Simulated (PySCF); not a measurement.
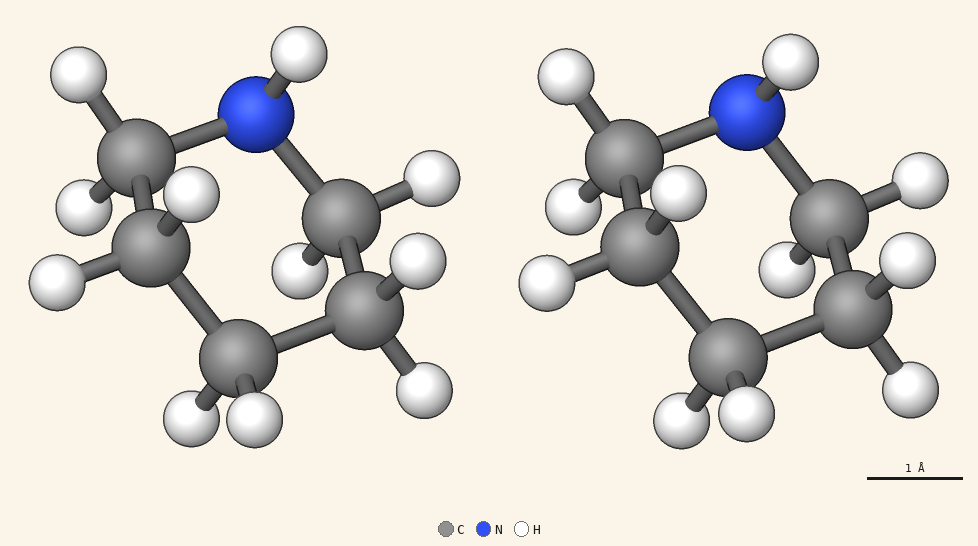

Two geometries of C₅H₁₁N, drawn at one scale. One is the start of a relaxation, the other its converged end. The picture is a ball-and-stick view, seen from a free direction.

Theory: PBE0-D3(BJ)/def2-SVP geometry optimisation, gas phase in PySCF. 

### Which of the two is the end point?

The left one is the relaxed one. The start comes from MMFF94s. After 4 geometry steps the energy has fallen by 1.17 kcal/mol. Largest force component: 0.92 eV/Å at the start, 0.015 eV/Å at the end. The atom that moves furthest after the best rigid fit is an H atom (0.15 Å). By element the largest moves are H 0.15 Å, N 0.05 Å, C 0.03 Å. Among the contacts that change: C–N 1.465 → 1.450 Å, C–H 1.097 → 1.106 Å. Bond angles that change, for instance: N–C–C 111.8° → 114.0°. The run took about 30 core-seconds on a shared host.
